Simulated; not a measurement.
**C₃H₆CaO: density, localisation and related maps**

Input

```
crystal:
  periodic: [false, false, false]
  atoms:
    - {symbol: C, position_ang: [-0.564936, 1.046250, 1.138458]}
    - {symbol: C, position_ang: [0.875119, 0.756426, 1.479246]}
    - {symbol: C, position_ang: [1.558451, -0.300846, 0.892733]}
    - {symbol: Ca, position_ang: [2.221233, -0.253298, 3.456640]}
    - {symbol: O, position_ang: [1.409293, 1.475062, 2.424181]}
    - {symbol: H, position_ang: [-1.181840, 1.068351, 2.051102]}
    - {symbol: H, position_ang: [-0.985940, 0.331162, 0.418822]}
    - {symbol: H, position_ang: [-0.616731, 2.057952, 0.704241]}
    - {symbol: H, position_ang: [1.095566, -0.931475, 0.130797]}
    - {symbol: H, position_ang: [2.660915, -0.298216, 0.903869]}
    - {symbol: H, position_ang: [3.178574, -0.902713, 5.129938]}
basis:
  gaussian: {orbitals: def2-TZVPD}
hamiltonian: {xc: {name: PBE0}}
output: {forces: true, orbitals: {seedname: orbitals}}
```

Launched as:

```sh
dft run input.yaml --threads 2 --pin off --max-ram 4350MiB --events-out events.jsonl --progress --plain --runs-dir runs
```

Geometry: r2SCAN-D4/def2-SVP.

Computed with isolated molecule in a Gaussian basis; Kohn-Sham density functional theory, functional PBE0.

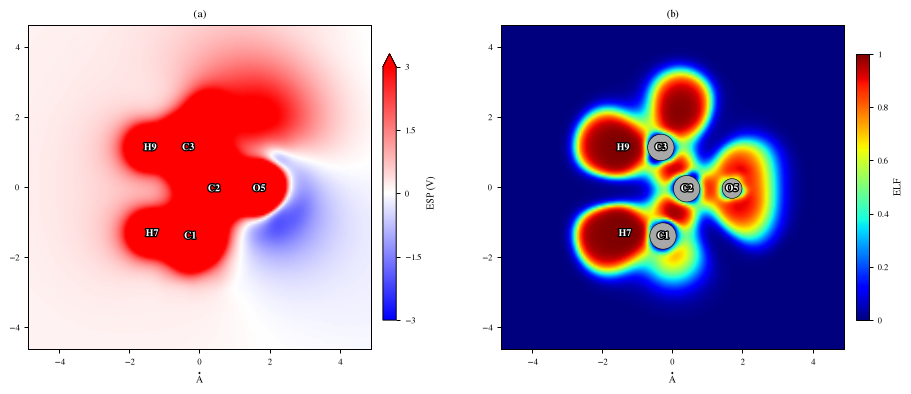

Figure 1. (a) electrostatic potential; (b) ELF on the plane of atoms C2, C1 and H7. Grey discs cover the atomic cores in the ELF map.

> Interpret the plot.

The plane passes through C, O and H nuclei. C–O (1.30 Å): the ELF peaks at about 0.85 between the atoms; a short, strongly polar bond. C–C (1.39 Å): the ELF peaks at about 0.95 between the atoms, as expected for a covalent bond. C–H (1.09 Å): the ELF climbs to about 1 towards the hydrogen, as it does in any bond to H (an ordinary covalent bond to hydrogen). C–C (1.51 Å): the ELF peaks at about 0.95 between the atoms: a shared electron pair. In this plane, outside the dense part of the molecule, the potential is most negative (−2.0 V) near O5.

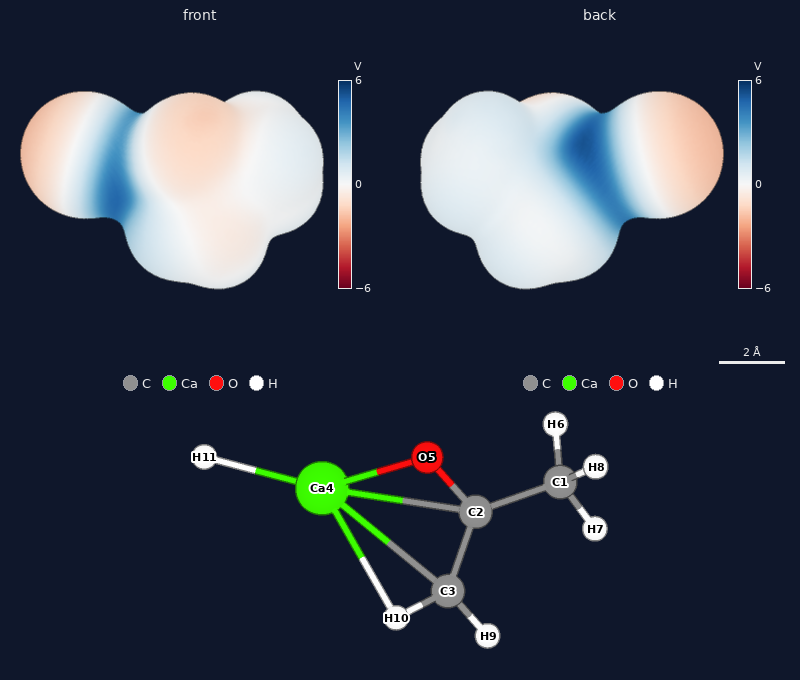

Figure 2. The electrostatic potential painted on the density surface at 0.001 e/bohr³, seen from the front and from behind; red is negative and blue positive. The bare structure is drawn below in the same view.

> Where is the surface potential most negative and most positive?

The most negative region (about −1.8 V) lies over H11, the most positive (about +5.0 V) over Ca4.

> How polar is the molecule by this calculation?

Its dipole moment is 3.35 D.

Run time: the run behind this (11 atoms in its input) took 11 s of wall time on 2 threads of Arm Neoverse V1. The host was shared, so the time is rough. The program was a development build.
